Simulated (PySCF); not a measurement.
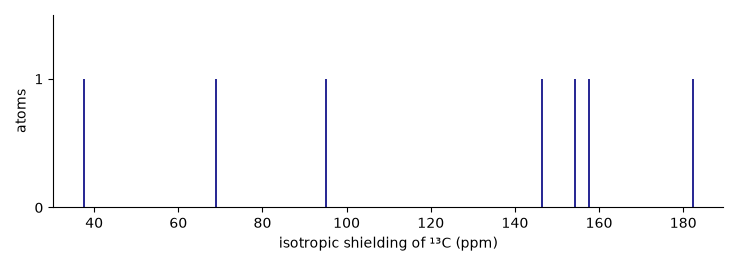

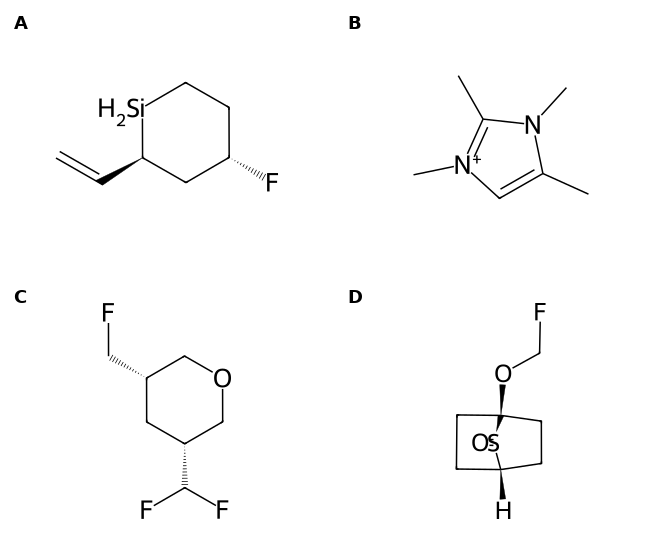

The sticks are computed shieldings of one of the molecules, for one fixed geometry (GFN2-xTB) with near-equal lines merged to their mean. Low shielding means a high chemical shift. Method: GIAO PBE0/pcSseg-1 NMR shielding, non-relativistic, gas phase (PySCF 2.14.0).

**Match the spectrum to a structure.**

A, `C=C[C@@H]1C[C@@H](F)CC[SiH2]1`. Its 7 C atoms give lines at 37.5, 68.9, 95.1, 146.5, 154.2, 157.6, 182.3 ppm.

The geometry is semi-empirical. Around Si such bond lengths and angles can be off by a tenth of an ångström or more and by several degrees, and values that hang on the shape move with them.

Cost: 3 timed runs behind this (PBE0/pcSseg-1 NMR shielding; inputs of 22 atoms) needed 42 to 76 s of wall time each, on one thread (processor not recorded).
